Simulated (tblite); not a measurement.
## Geometry relaxation of C2H10OSi2 (part 1 of 4)

System: C2H10OSi2, SMILES OCC([SiH3])[SiH3].
Method: GFN2-xTB geometry optimisation, gas phase (tblite 0.8.0).

It belongs to a series of runs on one base structure; here: H on C replaced by CH2OH.

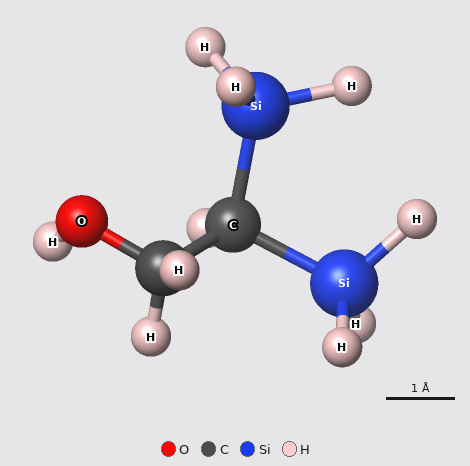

**Figure 1.** The input geometry (ball-and-stick view, seen on its broad side). Bond lengths as drawn: C–C 1.50 Å, C–H 1.10 to 1.13 Å, C–O 1.41 Å, C–Si 1.86 to 1.88 Å, H–O 1.00 Å and H–Si 1.45 to 1.48 Å.

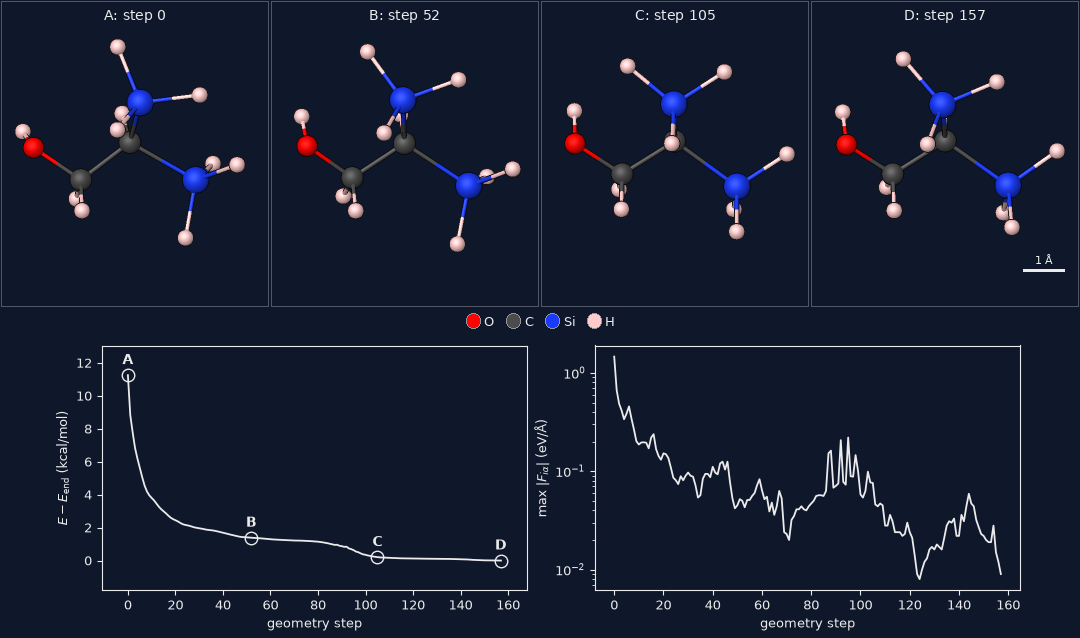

**Figure 2.** Frames of the relaxation (ball-and-stick view, seen at a tilt) above the curves, on which the letters mark them (steps are counted from 0).

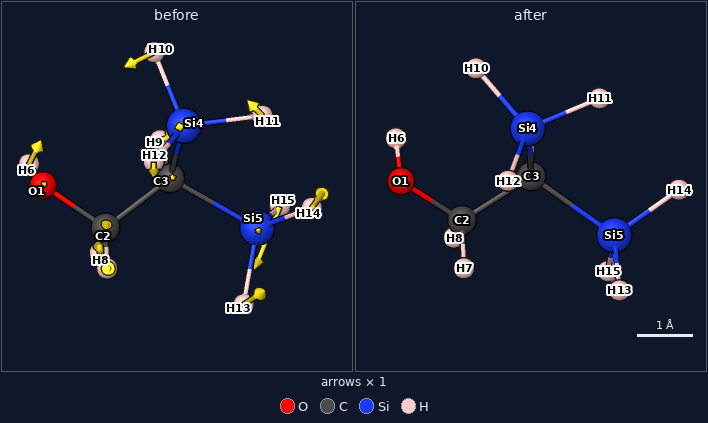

**Figure 3.** Before (left) and after (right) the relaxation, at one scale (ball-and-stick view, seen at a tilt). The yellow arrows give the displacements, at true length. H15 moves most after the best rigid fit: 1.29 Å. Largest moves by element: H 1.29 Å, C 0.27 Å, Si 0.22 Å, O 0.11 Å. Distances before and after: C3–Si4 1.862 → 1.912 Å, O1–H6 1.000 → 0.963 Å, C3–H9 1.125 → 1.097 Å, C3–Si5 1.877 → 1.900 Å. Among the angles that change: Si4–C3–Si5 106.1° → 115.2°, H13–Si5–H15 114.6° → 108.9°, C2–C3–Si4 113.2° → 107.5°. After 157 geometry steps the energy has fallen by 11.3 kcal/mol. Largest force component: 1.5 eV/Å at the start, 0.009 eV/Å at the end. (Atoms are counted from 1 in the order of the input.)

These pictures come from the run below.

**Input file**
```
{"job": {"kind": "relax", "xc": "GFN2-xTB", "basis": "xTB"}, "charge": 0, "multiplicity": 1}
O      2.234200     0.540800    -0.550100
C      1.207100    -0.415100    -0.658600
C      0.127400    -0.076300     0.330200
Si    -0.650300     1.587200     0.023700
Si    -1.281600    -1.316200     0.335800
H      2.796900     0.307600     0.242400
H      0.882900    -0.445900    -1.708800
H      1.656800    -1.381600    -0.338700
H      0.618000    -0.085400     1.342700
H     -0.044100     2.565700     0.952500
H     -2.085100     1.523900     0.394000
H     -0.560200     2.006300    -1.371100
H     -1.131100    -2.174500    -0.819300
H     -2.581900    -0.623900     0.182800
H     -1.193400    -2.004600     1.620500
```

The first line tells a small driver script what to run in tblite; the rest is the geometry in Å.

Launched with:
```bash
OMP_NUM_THREADS=1 python <driver script> task.json out
```

**The program's output**
```
step      E/eV     max force
  0    -459.05860    1.505
  1    -459.16369    0.685
  2    -459.20917    0.504
  3    -459.25007    0.504
  4    -459.27796    0.401
  5    -459.30227    0.444
  6    -459.32673    0.518
  7    -459.34880    0.397
  8    -459.36460    0.317
  9    -459.37486    0.236
 10    -459.38185    0.214
 11    -459.38834    0.214
 12    -459.39633    0.214
 13    -459.40473    0.228
 14    -459.41142    0.230
 15    -459.41670    0.223
 16    -459.42230    0.241
 17    -459.42838    0.191
 18    -459.43382    0.153
 19    -459.43756    0.142
 20    -459.44039    0.172
 21    -459.44352    0.172
 22    -459.44736    0.161
 23    -459.45074    0.134
 24    -459.45267    0.089
 25    -459.45390    0.098
 26    -459.45544    0.105
 27    -459.45743    0.111
 28    -459.45931    0.101
 29    -459.46059    0.103
 30    -459.46157    0.101
 31    -459.46270    0.091
 32    -459.46409    0.114
 33    -459.46530    0.091
 34    -459.46609    0.067
 35    -459.46674    0.071
 36    -459.46763    0.086
 37    -459.46887    0.105
 38    -459.47028    0.102
 39    -459.47173    0.119
 40    -459.47326    0.125
 41    -459.47492    0.100
 42    -459.47659    0.108
 43    -459.47810    0.131
 44    -459.47953    0.135
 45    -459.48110    0.117
 46    -459.48264    0.139
 47    -459.48389    0.080
 48    -459.48473    0.062
 49    -459.48510    0.049
 50    -459.48556    0.053
 51    -459.48614    0.061
 52    -459.48663    0.058
 53    -459.48703    0.045
 54    -459.48737    0.053
 55    -459.48774    0.051
 56    -459.48820    0.060
 57    -459.48881    0.066
 58    -459.48950    0.077
 59    -459.49013    0.091
 60    -459.49064    0.070
 61    -459.49107    0.062
 62    -459.49147    0.065
 63    -459.49183    0.050
 64    -459.49213    0.060
 65    -459.49240    0.045
 66    -459.49274    0.054
 67    -459.49316    0.067
 68    -459.49356    0.058
 69    -459.49379    0.031
 70    -459.49390    0.026
 71    -459.49397    0.024
 72    -459.49410    0.037
 73    -459.49428    0.041
 74    -459.49454    0.049
 75    -459.49485    0.048
 76    -459.49520    0.053
 77    -459.49556    0.053
 78    -459.49597    0.051
 79    -459.49641    0.050
 80    -459.49698    0.055
 81    -459.49778    0.061
 82    -459.49873    0.068
 83    -459.49977    0.074
 84    -459.50102    0.075
 85    -459.50252    0.070
 86    -459.50390    0.074
 87    -459.50542    0.155
 88    -459.50507    0.167
 89    -459.50766    0.089
 90    -459.50881    0.079
 91    -459.51060    0.080
 92    -459.51014    0.221
 93    -459.51478    0.109
 94    -459.51656    0.103
 95    -459.51941    0.252
 96    -459.52310    0.098
 97    -459.52476    0.100
 98    -459.52794    0.166
 99    -459.53038    0.102
100    -459.53149    0.077
101    -459.53340    0.064
102    -459.53436    0.076
103    -459.53592    0.101
104    -459.53680    0.078
105    -459.53771    0.090
106    -459.53837    0.068
107    -459.53871    0.065
108    -459.53897    0.054
109    -459.53917    0.052
110    -459.53948    0.036
111    -459.53962    0.041
112    -459.54002    0.049
113    -459.54034    0.036
114    -459.54064    0.025
115    -459.54080    0.027
116    -459.54092    0.028
117    -459.54104    0.026
118    -459.54123    0.026
119    -459.54144    0.033
120    -459.54159    0.028
121    -459.54169    0.026
122    -459.54174    0.017
123    -459.54177    0.012
124    -459.54180    0.012
125    -459.54182    0.011
126    -459.54185    0.014
127    -459.54189    0.016
128    -459.54196    0.018
129    -459.54202    0.019
130    -459.54208    0.017
131    -459.54212    0.019
132    -459.54216    0.019
133    -459.54222    0.020
134    -459.54229    0.024
135    -459.54238    0.034
136    -459.54251    0.039
137    -459.54269    0.037
138    -459.54290    0.036
139    -459.54308    0.025
140    -459.54321    0.025
141    -459.54334    0.037
142    -459.54354    0.040
143    -459.54387    0.051
144    -459.54443    0.060
145    -459.54477    0.052
146    -459.54507    0.049
147    -459.54536    0.041
148    -459.54564    0.030
149    -459.54595    0.024
150    -459.54606    0.024
151    -459.54619    0.021
152    -459.54632    0.019
153    -459.54645    0.021
154    -459.54654    0.029
155    -459.54661    0.018
156    -459.54665    0.013
157    -459.54668    0.010
```

**Trajectory as extended XYZ (Å, eV, eV/Å), 53 of the 158 frames kept, from step=0 to step=157**
```
15
Properties=species:S:1:pos:R:3:forces:R:3 step=0 energy=-459.05860
O     2.2342    0.5408   -0.5501    1.2660   0.0530   0.5840
C     1.2071   -0.4151   -0.6586    0.8530  -0.5290   0.6390
C     0.1274   -0.0763    0.3302   -0.0690  -0.4210   0.8510
Si   -0.6503    1.5872    0.0237   -0.2290   1.4640   0.2620
Si   -1.2816   -1.3162    0.3358   -0.5740  -0.2840   0.1510
H     2.7969    0.3076    0.2424   -0.8800   0.5080  -1.1050
H     0.8829   -0.4459   -1.7088    0.0510   0.0310   0.3960
H     1.6568   -1.3816   -0.3387   -0.3690  -0.0500  -0.6830
H     0.6180   -0.0854    1.3427   -0.4040   0.0840  -0.7240
H    -0.0441    2.5657    0.9525   -0.0440  -0.0600  -0.2480
H    -2.0851    1.5239    0.3940    0.2740   0.2130  -0.0780
H    -0.5602    2.0063   -1.3711    0.0620  -0.0470   0.0140
H    -1.1311   -2.1745   -0.8193    0.0240  -0.3440  -0.1740
H    -2.5819   -0.6239    0.1828    0.1870  -0.4110   0.1220
H    -1.1934   -2.0046    1.6205   -0.1490  -0.2070  -0.0070
15
Properties=species:S:1:pos:R:3:forces:R:3 step=3 energy=-459.25007
O     2.2715    0.5454   -0.5633   -0.0590  -0.1660  -0.2260
C     1.2404   -0.4186   -0.6293   -0.2400   0.0980  -0.0230
C     0.1123   -0.0829    0.3472   -0.0790   0.2400  -0.3250
Si   -0.6543    1.6472    0.0352    0.1490  -0.2860  -0.1040
Si   -1.3053   -1.3395    0.3404    0.2350  -0.1880  -0.0880
H     2.7774    0.3306    0.2213    0.1780   0.2510   0.1830
H     0.8918   -0.4418   -1.6692    0.0200   0.0890   0.1730
H     1.6442   -1.4049   -0.3783    0.0340  -0.1740  -0.1450
H     0.5984   -0.0799    1.3223   -0.1400   0.0540   0.2560
H    -0.0387    2.5774    0.9465    0.2280   0.4150   0.1720
H    -2.0718    1.5425    0.3904   -0.0320   0.2330   0.0170
H    -0.5549    2.0052   -1.3720    0.0700   0.0530  -0.0360
H    -1.1305   -2.1981   -0.8271   -0.0180  -0.1960   0.0300
H    -2.5785   -0.6506    0.1913   -0.1980  -0.1710   0.0670
H    -1.2065   -2.0239    1.6228   -0.1500  -0.2530   0.0490
15
Properties=species:S:1:pos:R:3:forces:R:3 step=6 energy=-459.32673
O     2.2936    0.5238   -0.5944    0.0140  -0.1750   0.2550
C     1.2434   -0.4175   -0.6102   -0.0370  -0.1830  -0.1780
C     0.0977   -0.0673    0.3358    0.1450  -0.1850   0.2320
Si   -0.6366    1.6704    0.0379    0.0880   0.0750   0.0660
Si   -1.2975   -1.3757    0.3351    0.0550   0.1220   0.0170
H     2.7835    0.3847    0.2251   -0.0050   0.2150  -0.0370
H     0.8943   -0.4254   -1.6323   -0.2270   0.0960  -0.4560
H     1.6353   -1.4362   -0.4235   -0.0630   0.2060   0.1850
H     0.5581   -0.0675    1.3328   -0.1820   0.0410   0.0810
H    -0.0092    2.6328    0.9545    0.0150  -0.0030  -0.1770
H    -2.0631    1.5893    0.3896    0.0800   0.1740   0.0140
H    -0.5404    2.0123   -1.3774    0.0850   0.0690   0.0260
H    -1.1316   -2.2445   -0.8294    0.0180  -0.1240   0.0770
H    -2.5961   -0.6990    0.2076    0.0540  -0.2130   0.0460
H    -1.2359   -2.0722    1.6268   -0.0420  -0.1150  -0.1480
15
Properties=species:S:1:pos:R:3:forces:R:3 step=9 energy=-459.37486
O     2.3042    0.4932   -0.5989   -0.0150   0.1590  -0.0930
C     1.2347   -0.4280   -0.6193    0.0180   0.1070   0.0050
C     0.0984   -0.0708    0.3432   -0.0840  -0.0090   0.0230
Si   -0.6130    1.6860    0.0437   -0.0210   0.0520  -0.0070
Si   -1.2844   -1.3919    0.3319   -0.1030  -0.0440   0.0180
H     2.7892    0.4438    0.2330   -0.1930  -0.0760   0.0400
H     0.8722   -0.4024   -1.6515   -0.0170   0.0080   0.0460
H     1.6225   -1.4409   -0.4321   -0.0910  -0.0100   0.0950
H     0.5136   -0.0558    1.3569    0.0890  -0.0710   0.0080
H     0.0167    2.6741    0.9399    0.0170  -0.1200  -0.2020
H    -2.0458    1.6450    0.3913    0.1360   0.0940   0.0160
H    -0.5182    2.0262   -1.3763    0.0970   0.0350   0.0850
H    -1.1296   -2.2908   -0.8182    0.0540   0.0000   0.1170
H    -2.6040   -0.7583    0.2241    0.0540  -0.0820  -0.0040
H    -1.2611   -2.1214    1.6103    0.0580  -0.0440  -0.1490
15
Properties=species:S:1:pos:R:3:forces:R:3 step=12 energy=-459.39633
O     2.3034    0.4997   -0.6080   -0.1630   0.0050   0.0200
C     1.2296   -0.4196   -0.6231   -0.1160   0.0410   0.0820
C     0.0904   -0.0727    0.3508    0.0180   0.1040  -0.0750
Si   -0.6037    1.6931    0.0432    0.0420  -0.1970  -0.0730
Si   -1.2874   -1.4021    0.3319    0.1230   0.0190  -0.0350
H     2.7606    0.4600    0.2402   -0.1370  -0.0280   0.0100
H     0.8588   -0.3914   -1.6554    0.0370  -0.0350   0.1580
H     1.6031   -1.4379   -0.4205   -0.0200   0.0860  -0.0290
H     0.5067   -0.0622    1.3669    0.0690  -0.0680  -0.0800
H     0.0346    2.6775    0.9054    0.1830   0.0920   0.0430
H    -2.0219    1.6842    0.3960   -0.1060   0.0430   0.0550
H    -0.4926    2.0387   -1.3657    0.0820   0.0320  -0.0870
H    -1.1195   -2.3125   -0.7971    0.0710  -0.0500  -0.0440
H    -2.6043   -0.7945    0.2299   -0.1600   0.0700  -0.0380
H    -1.2621   -2.1522    1.5835    0.0780  -0.1170   0.0930
15
Properties=species:S:1:pos:R:3:forces:R:3 step=15 energy=-459.41670
O     2.2809    0.5109   -0.6124   -0.1140   0.0030   0.1420
C     1.2120   -0.4072   -0.6169   -0.0450  -0.1040  -0.0250
C     0.0817   -0.0673    0.3544   -0.0500  -0.0890   0.0600
Si   -0.5910    1.6884    0.0361   -0.0170   0.2200   0.0290
Si   -1.2825   -1.4114    0.3300   -0.0770  -0.0410   0.0370
H     2.7092    0.4737    0.2492    0.0000   0.0730   0.0390
H     0.8464   -0.3851   -1.6426   -0.0930  -0.0480  -0.0990
H     1.5798   -1.4240   -0.4107    0.0840   0.0000  -0.0290
H     0.5097   -0.0780    1.3653    0.0100   0.0180  -0.0300
H     0.0777    2.6875    0.8694    0.1340  -0.0070   0.0300
H    -2.0071    1.7318    0.4078   -0.0420  -0.0110   0.0070
H    -0.4531    2.0552   -1.3659    0.0270  -0.0390  -0.0960
H    -1.0975   -2.3416   -0.7809    0.0640   0.0070  -0.0940
H    -2.6202   -0.8257    0.2307    0.0350   0.0210  -0.0300
H    -1.2505   -2.1991    1.5646    0.0830  -0.0020   0.0600
15
Properties=species:S:1:pos:R:3:forces:R:3 step=18 energy=-459.43382
O     2.2400    0.5231   -0.5956   -0.0080   0.1180  -0.0320
C     1.1868   -0.4109   -0.6148    0.0010   0.0240  -0.0390
C     0.0635   -0.0710    0.3607   -0.1300   0.0160  -0.0370
Si   -0.5817    1.7105    0.0324    0.0390   0.0130   0.0090
Si   -1.2876   -1.4281    0.3330   -0.0530  -0.1240   0.0100
H     2.6677    0.4942    0.2658   -0.0220   0.0320   0.0780
H     0.8232   -0.3904   -1.6431   -0.0570  -0.0450  -0.0360
H     1.5771   -1.4155   -0.4093    0.0380  -0.1160  -0.0150
H     0.5155   -0.0881    1.3595   -0.0680   0.0550   0.0480
H     0.1375    2.6959    0.8500    0.0300  -0.0760  -0.0120
H    -2.0038    1.7662    0.4181    0.1430   0.0100  -0.0530
H    -0.4183    2.0604   -1.3820   -0.0440  -0.0810   0.0960
H    -1.0691   -2.3599   -0.7841   -0.0040   0.1270   0.0310
H    -2.6297   -0.8432    0.2250    0.1080  -0.0430  -0.0070
H    -1.2257   -2.2353    1.5625    0.0270   0.0900  -0.0400
15
Properties=species:S:1:pos:R:3:forces:R:3 step=21 energy=-459.44352
O     2.2137    0.5416   -0.5862   -0.0550  -0.0210   0.0140
C     1.1721   -0.4115   -0.6168    0.0060   0.0020   0.0410
C     0.0431   -0.0740    0.3615    0.0970  -0.0320  -0.0350
Si   -0.5690    1.7210    0.0319    0.0840  -0.1490   0.0140
Si   -1.2929   -1.4474    0.3356    0.1030   0.0990  -0.0090
H     2.6357    0.5123    0.2812   -0.0850   0.0310  -0.0470
H     0.8028   -0.3980   -1.6469    0.0350  -0.0120   0.0770
H     1.5766   -1.4177   -0.4103   -0.0370   0.0900  -0.0440
H     0.5062   -0.0874    1.3594   -0.1350   0.0330  -0.0300
H     0.1781    2.6918    0.8355    0.0390  -0.0360   0.0340
H    -1.9837    1.7910    0.4183    0.0400   0.0300  -0.0150
H    -0.4020    2.0545   -1.3804   -0.0430  -0.0440  -0.0010
H    -1.0522   -2.3583   -0.7835   -0.0080   0.0150  -0.0720
H    -2.6248   -0.8610    0.2212   -0.0430  -0.0130  -0.0010
H    -1.2080   -2.2491    1.5575    0.0020   0.0070   0.0750
```

Cost: the GFN2-xTB geometry optimisation behind this (15 atoms in its input) needed 0.73 s of wall time on one thread of Arm Neoverse V2, with a peak memory of 0.18 GiB. The host was shared, so the time is rough.
